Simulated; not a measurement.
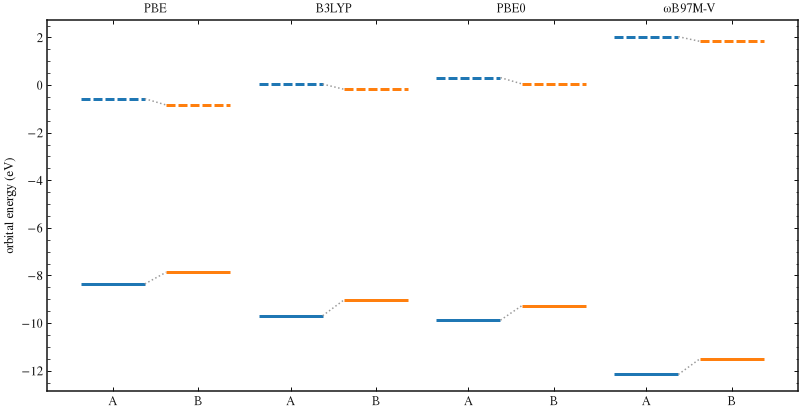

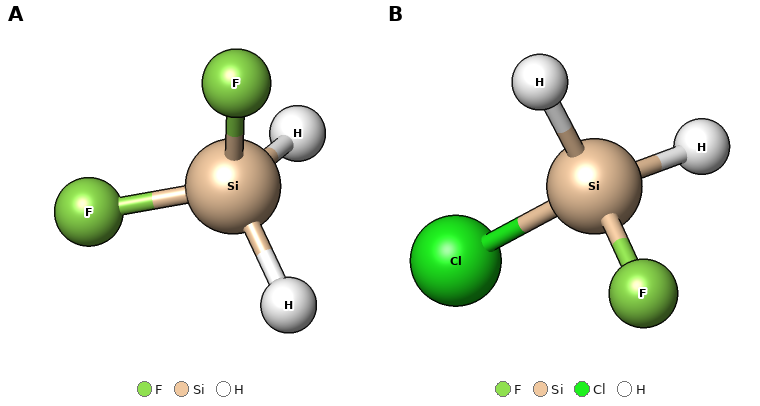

One change: A, SiH₂F₂ (SMILES F[SiH2]F), becomes B, SiH₂ClF (SMILES F[SiH2]Cl). F on Si is replaced by Cl. HOMO (solid) and LUMO (dashed) computed in def2-TZVPP at PBE0-D4/def2-TZVP geometries, both minima by their frequencies, gas phase. Empty levels above zero depend strongly on the basis.

**What does the change do to HOMO and LUMO?**

PBE: the HOMO rises by 0.49 eV, the LUMO falls by 0.27 eV, and the separation goes from 7.78 to 7.03 eV. B3LYP: the HOMO rises by 0.66 eV, the LUMO falls by 0.22 eV, and the separation goes from 9.73 to 8.85 eV. PBE0: the HOMO rises by 0.61 eV, the LUMO falls by 0.26 eV, and the separation goes from 10.19 to 9.32 eV. ωB97M-V: the HOMO rises by 0.65 eV, the LUMO falls by 0.19 eV, and the separation goes from 14.19 to 13.35 eV.

**Do the functionals agree on the effect?**

They agree on the direction for both levels; the HOMO shift lies between 0.49 and 0.66 eV and the LUMO shift between −0.27 and −0.19 eV, while the separations themselves differ by up to 6.4 eV between functionals.
